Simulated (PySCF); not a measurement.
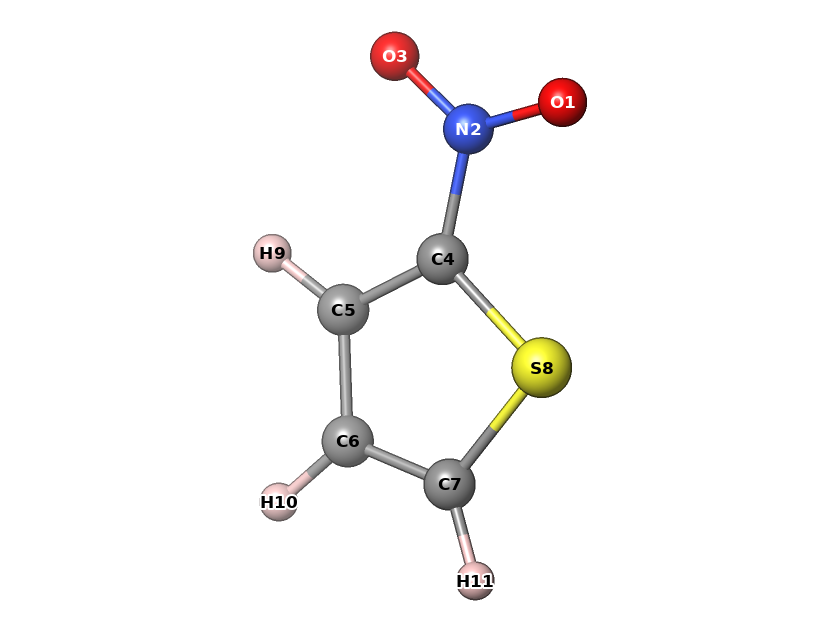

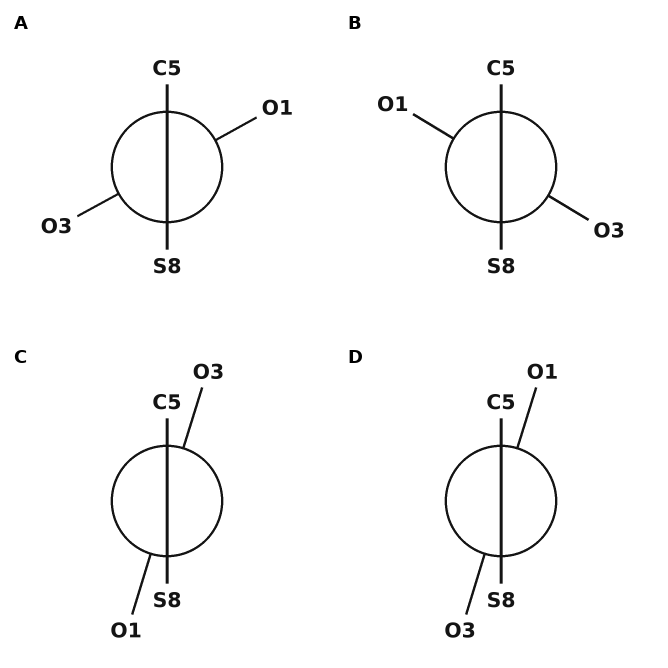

Atoms fade into the background with distance from the viewer. Bonds that would overlap in a projection are set slightly apart. The geometry was computed by an optimisation with PBE0-D3(BJ)/def2-SVP. No frequency run is at hand to confirm it as a minimum.

Question: Which Newman projection shows the view along C4–N2, with C4 in front?

Answer: C. The torsion angle S8–C4–N2–O1 is 1°, synperiplanar (eclipsed).

Time and hardware: the PBE0-D3(BJ)/def2-SVP geometry optimisation behind this (11 atoms in its input) took 82 s of wall time on one thread of Arm Neoverse V2, with a peak memory of 0.55 GiB. The host was shared with other jobs.
